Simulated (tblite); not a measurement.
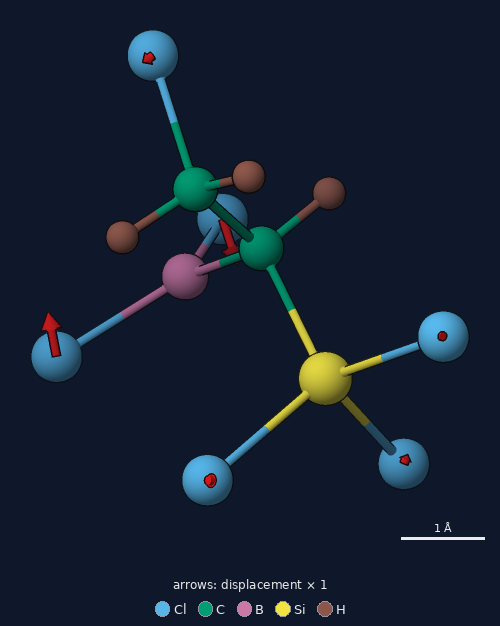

A relaxation of C₂H₃BCl₆Si. The starting structure is drawn; red arrows show the displacements, at their true length. The two geometries are superimposed by the best rigid fit.

Style: ball-and-stick. Shown from a free direction.

Computed with GFN2-xTB geometry optimisation, gas phase (tblite). 

Question: Which element moves most?

Answer: Chlorine: up to 0.62 Å, against 0.08 Å for hydrogen.

Question: What happened in the run?

Answer: After 82 geometry steps the energy has fallen by 52.8 kJ/mol. A Cl atom moves most after the best rigid fit: 0.62 Å. Largest moves by element: Cl 0.62 Å, H 0.08 Å, Si 0.07 Å, C 0.07 Å, B 0.06 Å. Among the contacts that change: B–Cl 1.848 → 1.713 Å, Cl–Si 2.099 → 2.015 Å, C–Si 1.879 → 1.935 Å, C–H 1.122 → 1.089 Å. Among the angles between lasting bonds that change: Cl–C–H 109.5° → 106.6°, C–C–H 109.4° → 112.1°, H–C–H 107.7° → 110.1°. Among other motions, groups turn about B–C by about 25°.

Timing: the GFN2-xTB geometry optimisation behind this (13 atoms in its input) took 1.3 s of wall time on one thread of Arm Neoverse V1, with a peak memory of 0.18 GiB. The host was shared with other jobs.
